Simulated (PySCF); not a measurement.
**Frequency calculation, with input and output: TiH$_{2}$O$_{2}$**

System: TiH$_{2}$O$_{2}$.
Method: RKS-based PBE0, Ti def2-TZVP, O def2-TZVP, H def2-TZVP; non-relativistic Hamiltonian; density fitting (PySCF 2.14.0).

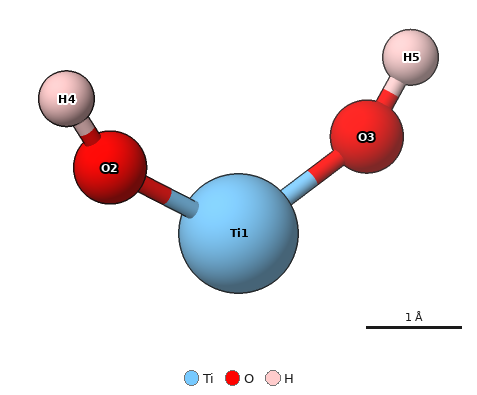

Fig. 1: The structure as given in the input (ball-and-stick view, seen at a tilt; atoms are numbered from 1 in the order of the input). Sticks mark near contacts. Bond lengths as drawn: H–O 0.95 Å and O–Ti 1.76 Å.

**Input**
```python
from pyscf import gto, scf, dft
mol = gto.M(atom='''
Ti    -0.000000    -0.381645     0.000000
O     -0.286809     0.498666     1.501183
O      0.286809     0.498666    -1.501183
H     -0.384395     1.299013     2.011957
H      0.384395     1.299013    -2.011957''',
    basis={'Ti': 'def2-TZVP', 'O': 'def2-TZVP', 'H': 'def2-TZVP'},
    charge=0, spin=0)
mf = dft.RKS(mol, xc='PBE0')
mf.grids.atom_grid = (75, 302)
aux = {'Ti': 'def2-universal-JKFIT', 'O': 'def2-universal-JKFIT', 'H': 'def2-universal-JKFIT'}
mf = mf.density_fit(auxbasis=aux)
mf.conv_tol = 1e-09
mf.diis_space = 10
mf.max_cycle = 60
mf.verbose = 4
mf.kernel()
```

The script is an equivalent of the set-up of the self-consistent field. The run itself was carried out by a driver, which started from the orbitals of the step before it where there was one and computed the further properties.

Hardware: 4 threads of Arm Neoverse V1, 24 GiB of memory available, shared host.

Run as:
```bash
OMP_NUM_THREADS=4 python axn.py task.json out
```

**Output**
```
init E= -1000.84228350872
  HOMO = -0.161694540543792  LUMO = -0.0740162793850156  gap/eV = 2.38585
cycle= 1 E= -1000.84228350872  delta_E=    0  |g|= 5.7e-06  |ddm|= 5.67e-06
  HOMO = -0.161695918559488  LUMO = -0.0740178847382576  gap/eV = 2.38584
Extra cycle  E= -1000.84228350866  delta_E= 5.46e-11  |g|= 1.63e-05  |ddm|= 1.62e-05
converged SCF energy = -1000.84228350866
```

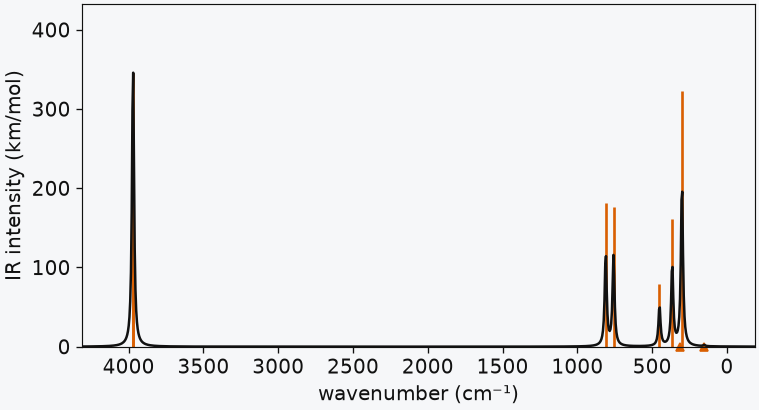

Fig. 2: Harmonic infrared spectrum, unscaled: sticks (degenerate modes added up, dark ones marked on the axis) with a Lorentzian envelope of 16 cm⁻¹ full width, scaled to the tallest stick. 9 modes from 151 to 3972 cm⁻¹, none imaginary. The strongest line is at 3972 cm⁻¹ (346 km/mol). All modes, in cm⁻¹ (km/mol): 151 (2.4), 301 (323), 312 (0.0), 366 (161), 451 (80), 758 (177), 811 (181), 3969 (223), 3972 (346).

**Key numbers**

- outcome: converged
- total energy: −1000.842284 hartree
- HOMO: −4.40 eV
- LUMO: −2.01 eV
- zero-point energy: 0.025269 hartree
- dipole moment: 0.83 D
- wavenumbers, lowest and highest: 151 and 3972 cm⁻¹
- wall time: 45 s (CPU time 2.3 min)
- peak memory: 1.6 GiB
